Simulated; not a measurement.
# Density of states of a random alloy of the wurtzite AlN-BN line, x = 0.1389

Random alloy of the wurtzite AlN-BN line, x = 0.1389, where x is the fraction of B on Al sites. The cell has 72 atoms, relaxed with the functional used here. Calculated with the PBE functional (a plane-wave cutoff of 420 eV and 2 × 2 × 2 k-points). The curves show what each element contributes.

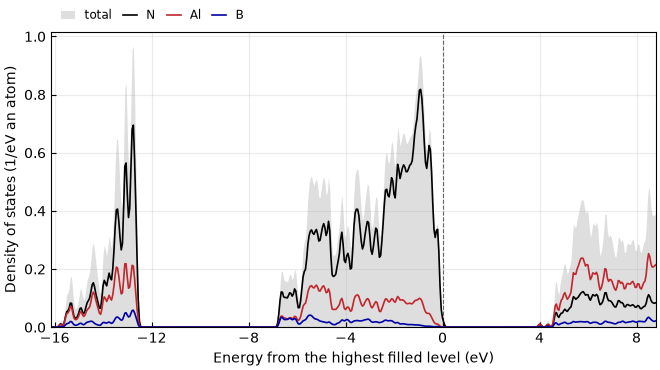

The gap between the highest filled and the lowest empty level is 4.0 eV. The uppermost 1.5 eV of filled states are mostly N p (about 90 %). In the first eV above the gap, Al p has the largest share (about 45 %). The coloured curves come from projections on atomic orbitals, which miss part of the empty states. PBE as a rule gives too small a gap. The finest spikes come from the small number of k-points. This cell is one sample of the disorder; single levels at the edges of the gap, and with them its width, differ from sample to sample.

Run time: 54 s on 4 threads of Arm Neoverse V1, shared host (SCF and DOS, PBE, Al31B5N36, 72 atoms, k-mesh 2×2×2, cutoff 420 eV).
